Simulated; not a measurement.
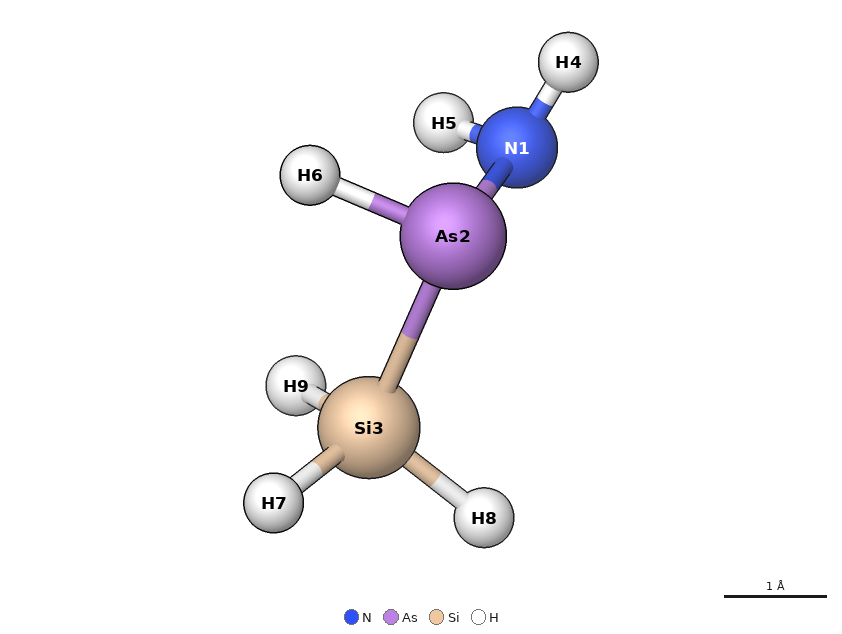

Orthographic view with a scale bar. Computed geometry: PBE0-D4/def2-TZVP optimisation.

Reconstruct the coordinates (Å) as seen: x to the right, y up, z towards the viewer, origin at the mean of the atomic positions.

```xyz
9
AsH6NSi
N    1.03   1.37  -0.39
As   0.40   0.49   1.14
Si  -0.43  -1.39  -0.03
H    1.53   2.20  -0.13
H    0.30   1.61  -1.05
H   -1.01   1.09   1.28
H   -1.37  -2.13   0.86
H    0.70  -2.27  -0.40
H   -1.15  -0.98  -1.27
```

Cost: a run of the PBE0-D4/def2-TZVP relaxation behind this (9 atoms in its input) took 38 s of wall time on 2 threads of Arm Neoverse V1. The host was shared, and the program was a development build.
